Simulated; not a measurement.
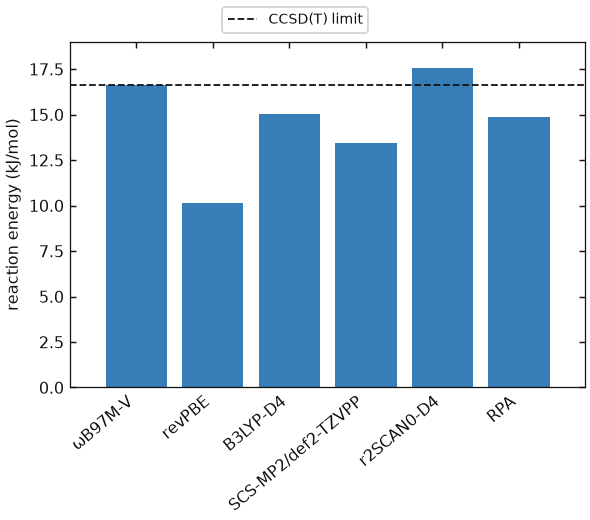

Electronic reaction energy of C₃H₇AlO (C[C]1(C)[O][AlH]1) + C₂H₆Se (CC[SeH]) → C₃H₈Se (CC[Se]C) + C₂H₅AlO (C[CH]1[O][AlH]1) (SMILES in brackets) at several levels (functionals in def2-TZVPP unless a basis is named), isolated molecules at PBE0-D4 triple-zeta geometries, minima by their frequencies, no zero-point or thermal terms. The line is frozen-core CCSD(T) at the basis limit (MP2 extrapolated from triple and quadruple zeta, plus CCSD(T) less MP2 in a smaller set). RPA holds a correlation term that converges slowly with the basis, so part of the distance to the limit is basis error. No dispersion term is added to revPBE. The distance of SCS-MP2/def2-TZVPP to the limit includes basis error.

Which level comes closest to the line (CCSD(T) limit), and which misses most?

Closest ωB97M-V (16.6 kJ/mol), against 16.6 kJ/mol; farthest revPBE (10.2 kJ/mol).

Give the values.

```tsv
level	kJ/mol	less CCSD(T) limit
ωB97M-V	16.6	0.0
revPBE	10.2	−6.4
B3LYP-D4	15.0	−1.6
SCS-MP2/def2-TZVPP	13.5	−3.1
r2SCAN0-D4	17.6	1.0
RPA	14.9	−1.7
CCSD(T) limit	16.6	0.0
```

Caveats: no scalar relativity up to krypton; outer-core shells are correlated without core-valence functions, which makes the correlated values less sure; one conformer of each flexible molecule.
